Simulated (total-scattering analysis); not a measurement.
# Picking out the neighbours of Ni in amorphous Cu₆₈Ni₃₂

The sample is amorphous Cu₆₈Ni₃₂ at 300 K, 1000 atoms in a periodic box. The method: classical molecular dynamics, EAM Cu-Ni potential (Onat and Durukanoglu, J. Phys.: Condens. Matter 26, 035404 (2014)). The density is 8.43 g/cm³. All curves are averages over 8.4 ps. How it was made: 1000 atoms placed at random at 7.95 g/cm³, melted at 2330 K for 8 ps, cooled at 50 K/ps. So fast a quench leaves no time for crystals. F(Q) was worked out twice from the same atoms, with all Ni as ⁵⁸Ni and as ⁶²Ni.

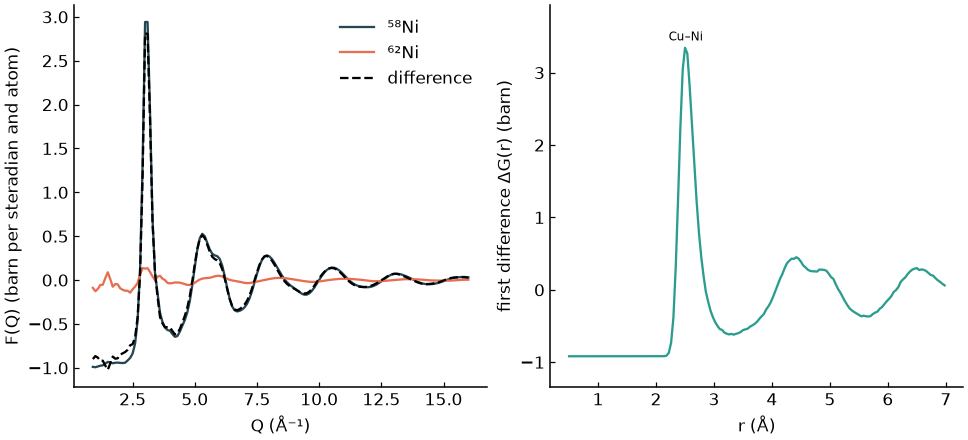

⁵⁸Ni scatters neutrons with a length of 14.40 fm, ⁶²Ni with −8.70 fm. All other atoms scatter as before, so in the difference of the two F(Q) every pair without Ni cancels. What is left weighs Cu–Ni with 85 % and Ni–Ni with 15 %. The right panel shows the same difference by distance, taken straight from the pair functions: a peak at 2.51 Å for Cu–Ni. The negative length of ⁶²Ni turns the waves of its pairs with other elements upside down, where they cancel part of the others: its F(Q) varies much less.

Values given without a source come from calculations.

Run time: 78 s on 1 thread of Arm Neoverse V2, shared host (LAMMPS, dynamics of 44897 steps in all, Cu169Ni81, 1000 atoms).
